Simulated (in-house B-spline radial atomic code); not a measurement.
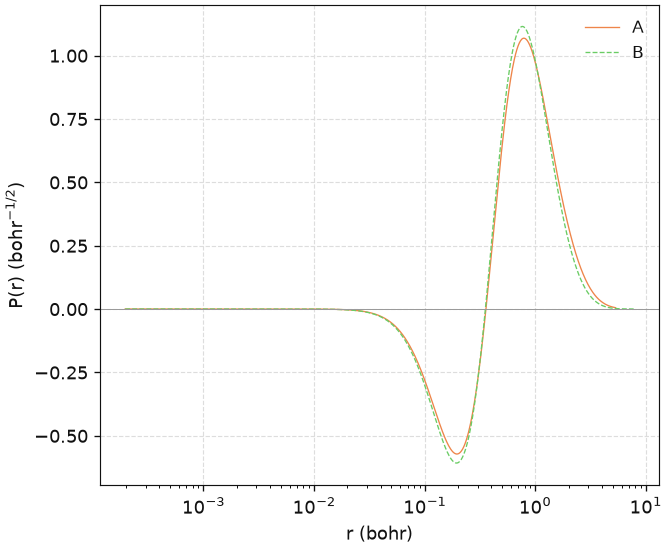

The No³⁺ ion was computed in two configurations: [Xe] 4f13 5d10 5f13 6s2 6p6 6d1 (high spin); [Xe] 4f14 5d10 5f14 6s2 6p5 (high spin). Computed with an in-house B-spline radial code: scalar-relativistic (spin-free one-electron X2C) exchange-only LDA (Slater), spin-polarised, spherical fractional occupations, Fermi nucleus, basis-set limit. Radial functions and radii carry no picture-change correction.

The plot shows P(r) = r R(r) of the 5f down orbital in both runs.

**Which curve belongs to which run?**

A is [Xe] 4f14 5d10 5f14 6s2 6p5 (high spin) (⟨r⟩ = 1.03 bohr, eigenvalue −32.8 eV); B is [Xe] 4f13 5d10 5f13 6s2 6p6 6d1 (high spin) (⟨r⟩ = 0.959 bohr, eigenvalue −41.4 eV). The orbital is smaller where the other electrons screen the nucleus less.

Time and hardware: of two timed runs behind this, the shorter took 0.2 s of wall time and the longer 0.21 s, on one thread (processor not recorded).
